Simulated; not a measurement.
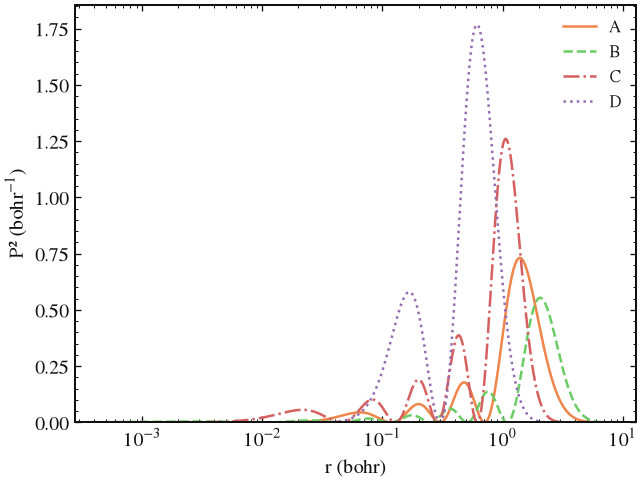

System: a free Cn atom, configuration [Rn] 5f14 6d10 7s2. Method: scalar-relativistic Kohn-Sham, PBE, spin-polarised, spherical densities, point nucleus; computed with the in-house radial solver.

The plot shows the radial probability densities P² of 6p, 6d, 7s and 5f.

Question: Which curve belongs to which orbital?

Answer: A is 6d; B is 7s; C is 6p; D is 5f. 5f: outer maximum at 0.613 bohr, ⟨r⟩ = 0.710 bohr, 1 node, eigenvalue −72.4 eV; 6p: outer maximum at 1.06 bohr, ⟨r⟩ = 1.17 bohr, 4 nodes, eigenvalue −61.0 eV; 6d: outer maximum at 1.39 bohr, ⟨r⟩ = 1.75 bohr, 3 nodes, eigenvalue −8.02 eV; 7s: outer maximum at 2.06 bohr, ⟨r⟩ = 2.44 bohr, 6 nodes, eigenvalue −9.44 eV.

Timing: the run behind this took 0.51 s of wall time on one thread (processor not recorded).
